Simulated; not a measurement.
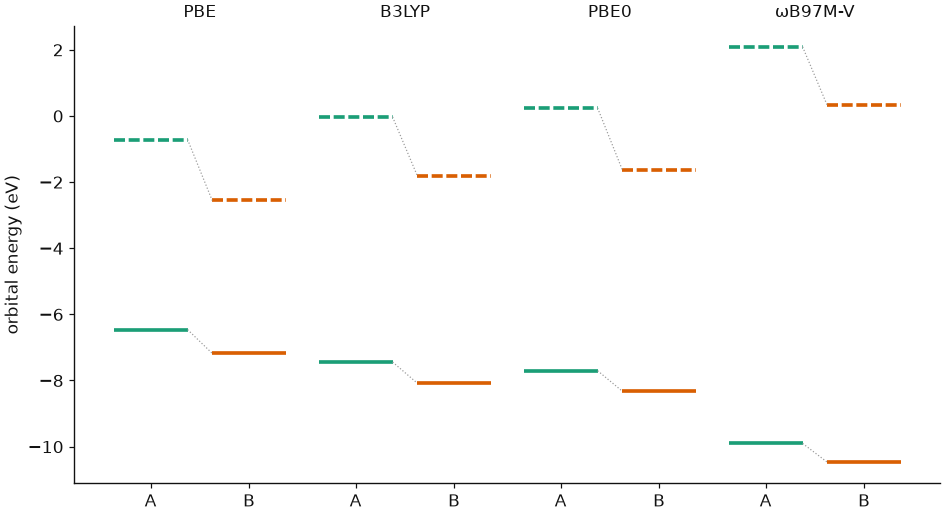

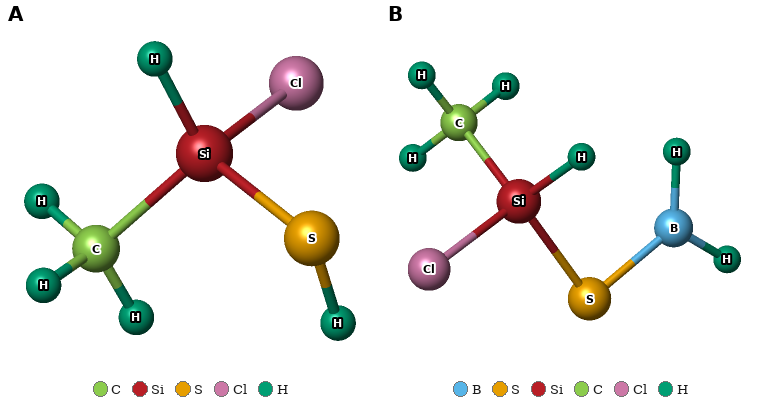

One change: A, CH₅ClSSi (SMILES C[Si@@H](S)Cl), becomes B, CH₆BClSSi (SMILES BS[Si@@H](C)Cl). H on S is replaced by BH₂. HOMO (solid) and LUMO (dashed) computed in def2-TZVPP at PBE0-D4/def2-TZVP geometries, both minima by their frequencies, gas phase. Empty levels above zero depend strongly on the basis.

What does the change do to HOMO and LUMO?

PBE: the HOMO falls by 0.72 eV, the LUMO falls by 1.84 eV, and the separation goes from 5.75 to 4.62 eV. B3LYP: the HOMO falls by 0.64 eV, the LUMO falls by 1.77 eV, and the separation goes from 7.41 to 6.28 eV. PBE0: the HOMO falls by 0.62 eV, the LUMO falls by 1.86 eV, and the separation goes from 7.94 to 6.70 eV. ωB97M-V: the HOMO falls by 0.57 eV, the LUMO falls by 1.77 eV, and the separation goes from 11.99 to 10.79 eV.

Do the functionals agree on the effect?

They agree on the direction for both levels; the HOMO shift lies between −0.72 and −0.57 eV and the LUMO shift between −1.86 and −1.77 eV, while the separations themselves differ by up to 6.2 eV between functionals.

Note: one conformer of each flexible molecule.
